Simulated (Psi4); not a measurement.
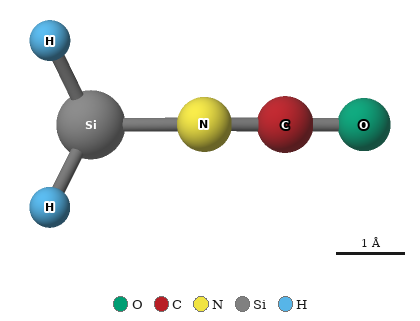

Fig. 1: The structure as given in the input (ball-and-stick view, seen on its broad side). Bond lengths as drawn: C–N 1.19 Å, C–O 1.16 Å, H–Si 1.49 Å and N–Si 1.71 Å.

Single-point calculation, with input and output: CH2NOSi

CH2NOSi, multiplicity 2, computed with HF/cc-pVDZ, UHF (Psi4 1.11).

The geometry comes from this level: PBE0-D4/def2-TZVP.

Input (input.in)
```
memory 1600 MB

molecule mol {
  0 2
  O      1.089700    -2.025700     1.610400
  C      0.648500    -1.177800     0.945400
  N      0.216300    -0.284900     0.279200
  Si    -0.683300     0.591600    -0.875300
  H      0.261300     1.214200    -1.839100
  H     -1.490500     1.618700    -0.166800
  symmetry c1
}

set {
  basis         cc-pVDZ
  reference     uhf
  puream        true
  scf_type      pk
  d_convergence 1e-08
  e_convergence 1e-08
  maxiter       100
}

energy_value, wavefunction = energy('hf', return_wfn=True)
```

Machine: 1 thread of Intel Xeon (Sapphire Rapids), 16 GiB of memory available, shared host.

Command:
```bash
psi4 -n 1 input.in input.out
```

The program's output
```
Psi4 1.11 release

   => Loading Basis Set <=

    Name: CC-PVDZ
    Role: ORBITAL
    Keyword: BASIS

         ---------------------------------------------------------
                                   SCF
                              UHF Reference
                        1 Threads,   1525 MiB Core
         ---------------------------------------------------------

  ==> Geometry <==

    Molecular point group: c1
    Full point group: C1

    Geometry (in Angstrom), charge = 0, multiplicity = 2:

       Center              X                  Y                   Z               Mass
    ------------   -----------------  -----------------  -----------------  -----------------
         O            0.980170773317    -1.593452288643     1.408944869143    15.994914619570
         C            0.538970773317    -0.745552288643     0.743944869143    12.000000000000
         N            0.106770773317     0.147347711357     0.077744869143    14.003074004430
         SI          -0.792829226683     1.023847711357    -1.076755130857    27.976926534650
         H            0.151770773317     1.646447711357    -2.040555130857     1.007825032230
         H           -1.600029226683     2.050947711357    -0.368255130857     1.007825032230

  Running in c1 symmetry.

  Rotational constants: A =      3.74352  B =      0.08632  C =      0.08563 [cm^-1]
  Rotational constants: A = 112227.88178  B =   2587.75722  C =   2567.07956 [MHz]
  Nuclear repulsion =  130.138313311121266

  Charge       = 0
  Multiplicity = 2
  Electrons    = 37
  Nalpha       = 19
  Nbeta        = 18

  ==> Algorithm <==

  SCF Algorithm Type is PK.
  DIIS enabled.
  MOM disabled.
  Fractional occupation disabled.
  Guess Type is SAD.
  Energy threshold   = 1.00e-08
  Density threshold  = 1.00e-08
  Integral threshold = 1.00e-12

  ==> Primary Basis <==

  Basis Set: CC-PVDZ
    Blend: CC-PVDZ
    Number of shells: 32
    Number of basis functions: 70
    Number of Cartesian functions: 74
    Spherical Harmonics?: true
    Max angular momentum: 2

  ==> Integral Setup <==

  Using in-core PK algorithm.
   Calculation information:
      Number of atoms:                   6
      Number of AO shells:              32
      Number of primitives:            126
      Number of atomic orbitals:        74
      Number of basis functions:        70

      Integral cutoff                 1.00e-12
      Number of threads:                 1

  Performing in-core PK
  Using 6177710 doubles for integral storage.
  We computed 130506 shell quartets total.
  Whereas there are 139656 unique shell quartets.

  ==> DiskJK: Disk-Based J/K Matrices <==

    J tasked:                  Yes
    K tasked:                  Yes
    wK tasked:                  No
    Memory [MiB]:             1144
    Schwarz Cutoff:          1E-12

  Minimum eigenvalue in the overlap matrix is 4.8159049985E-03.
  Reciprocal condition number of the overlap matrix is 1.2443943200E-03.
    Using symmetric orthogonalization.

  ==> Pre-Iterations <==

  SCF Guess: Superposition of Atomic Densities via on-the-fly atomic UHF (no occupation information).

   -------------------------
    Irrep   Nso     Nmo
   -------------------------
     A         70      70
   -------------------------
    Total      70      70
   -------------------------

  ==> Iterations <==

                        Total Energy        Delta E     RMS |[F,P]|

   @UHF iter SAD:  -456.33786922313629   -4.56338e+02   0.00000e+00
   @UHF iter   1:  -457.19911279561410   -8.61244e-01   6.28425e-03 ADIIS/DIIS
   @UHF iter   2:  -457.25792256806085   -5.88098e-02   3.89810e-03 ADIIS/DIIS
   @UHF iter   3:  -457.28686932382163   -2.89468e-02   5.91347e-04 ADIIS/DIIS
   @UHF iter   4:  -457.28858964688425   -1.72032e-03   2.21883e-04 ADIIS/DIIS
   @UHF iter   5:  -457.28881413939104   -2.24493e-04   8.74379e-05 DIIS
   @UHF iter   6:  -457.28886113538499   -4.69960e-05   3.44149e-05 DIIS
   @UHF iter   7:  -457.28887040573500   -9.27035e-06   1.21967e-05 DIIS
   @UHF iter   8:  -457.28887209085048   -1.68512e-06   4.70413e-06 DIIS
   @UHF iter   9:  -457.28887234916590   -2.58315e-07   1.96955e-06 DIIS
   @UHF iter  10:  -457.28887239816777   -4.90019e-08   9.52259e-07 DIIS
   @UHF iter  11:  -457.28887241172657   -1.35588e-08   3.71894e-07 DIIS
   @UHF iter  12:  -457.28887241375867   -2.03210e-09   1.61102e-07 DIIS
   @UHF iter  13:  -457.28887241414770   -3.89036e-10   8.79025e-08 DIIS
   @UHF iter  14:  -457.28887241428890   -1.41199e-10   4.76710e-08 DIIS
   @UHF iter  15:  -457.28887241433398   -4.50768e-11   2.39503e-08 DIIS
   @UHF iter  16:  -457.28887241434370   -9.72022e-12   1.23103e-08 DIIS
   @UHF iter  17:  -457.28887241434575   -2.04636e-12   6.49156e-09 DIIS
  Energy and wave function converged.

  ==> Post-Iterations <==

   @Spin Contamination Metric:   4.906717154E-03
   @S^2 Expected:                7.500000000E-01
   @S^2 Observed:                7.549067172E-01
   @S   Expected:                5.000000000E-01
   @S   Observed:                5.000000000E-01

    Orbital Energies [Eh]
    ---------------------

    Alpha Occupied:

       1A    -68.834150     2A    -20.613877     3A    -15.586063
       4A    -11.417949     5A     -6.180244     6A     -4.291815
       7A     -4.284080     8A     -4.282483     9A     -1.469718
      10A     -1.259551    11A     -0.846486    12A     -0.727171
      13A     -0.655609    14A     -0.651300    15A     -0.626792
      16A     -0.525713    17A     -0.484881    18A     -0.438799
      19A     -0.337048

    Alpha Virtual:

      20A      0.133821    21A      0.160412    22A      0.193954
      23A      0.225076    24A      0.243428    25A      0.326737
      26A      0.367941    27A      0.397166    28A      0.429889
      29A      0.456957    30A      0.533962    31A      0.535708
      32A      0.565482    33A      0.606892    34A      0.624584
      35A      0.648253    36A      0.680170    37A      0.769058
      38A      0.854794    39A      1.008471    40A      1.072418
      41A      1.092478    42A      1.124144    43A      1.139977
      44A      1.274280    45A      1.276091    46A      1.360901
      47A      1.366966    48A      1.433234    49A      1.478272
      50A      1.528364    51A      1.566975    52A      1.659833
      53A      1.714459    54A      1.754586    55A      1.786131
      56A      1.843972    57A      2.107778    58A      2.113133
      59A      2.192632    60A      2.283187    61A      2.284332
      62A      2.628611    63A      2.649539    64A      2.983151
      65A      2.983285    66A      3.097322    67A      3.299332
      68A      3.691632    69A      3.695570    70A      3.886658

    Beta Occupied:

       1A    -68.828455     2A    -20.611946     3A    -15.585850
       4A    -11.417259     5A     -6.171407     6A     -4.280498
       7A     -4.278824     8A     -4.270624     9A     -1.465890
      10A     -1.254490    11A     -0.829023    12A     -0.722494
      13A     -0.649858    14A     -0.642412    15A     -0.598982
      16A     -0.515317    17A     -0.460196    18A     -0.434681

    Beta Virtual:

      19A      0.039862    20A      0.155999    21A      0.185568
      22A      0.212077    23A      0.237492    24A      0.256576
      25A      0.332322    26A      0.384515    27A      0.402483
      28A      0.471837    29A      0.496542    30A      0.559993
      31A      0.568579    32A      0.592133    33A      0.617907
      34A      0.644760    35A      0.664119    36A      0.687485
      37A      0.802501    38A      0.860315    39A      1.013304
      40A      1.081664    41A      1.095773    42A      1.132249
      43A      1.143367    44A      1.277696    45A      1.279384
      46A      1.366460    47A      1.367735    48A      1.437241
      49A      1.480996    50A      1.532478    51A      1.574605
      52A      1.661652    53A      1.720873    54A      1.759986
      55A      1.794655    56A      1.850008    57A      2.111424
      58A      2.114423    59A      2.196947    60A      2.284523
      61A      2.290953    62A      2.629372    63A      2.652825
      64A      2.987920    65A      2.988041    66A      3.098835
      67A      3.300747    68A      3.692415    69A      3.699224
      70A      3.888416

    Final Occupation by Irrep:
              A
    DOCC [    18 ]
    SOCC [     1 ]
    NA   [    19 ]
    NB   [    18 ]

  @UHF Final Energy:  -457.28887241434575

   => Energetics <=

    Nuclear Repulsion Energy =            130.1383133111212658
    One-Electron Energy =                -888.3224334442768395
    Two-Electron Energy =                 300.8952477188098555
    Total Energy =                       -457.2888724143457466

  UHF NO Occupations:
  HONO-2 :   17  A 1.9995355
  HONO-1 :   18  A 1.9981818
  HONO-0 :   19  A 1.0000000
  LUNO+0 :   20  A 0.0018182
  LUNO+1 :   21  A 0.0004645
  LUNO+2 :   22  A 0.0000729
  LUNO+3 :   23  A 0.0000426

Computation Completed

Properties will be evaluated at   0.000000,   0.000000,   0.000000 [a0]

Properties computed using the SCF density matrix

 Multipole Moments:

 ------------------------------------------------------------------------------------
     Multipole            Electronic (a.u.)      Nuclear  (a.u.)        Total (a.u.)
 ------------------------------------------------------------------------------------

 L = 1.  Multiply by 2.5417464519 to convert [e a0] to [Debye]
 Dipole X            :          0.9311609           -1.3705832           -0.4394223
 Dipole Y            :         -3.0333287            3.4804320            0.4471033
 Dipole Z            :          1.7072501           -2.2751166           -0.5678665
 Magnitude           :                                                    0.8458520

 ------------------------------------------------------------------------------------

	total time  =          2 seconds =       0.03 minutes

    Psi4 run time: 0:00:02.65
```

Summary

| quantity | value |
| --- | --- |
| outcome | converged |
| total energy | −457.288872 hartree |
| basis functions | 70 |
| ⟨S²⟩ | 0.755 |
| dipole moment | 2.15 D |
| wall time | 3.6 s |
| peak memory | 0.34 GiB |
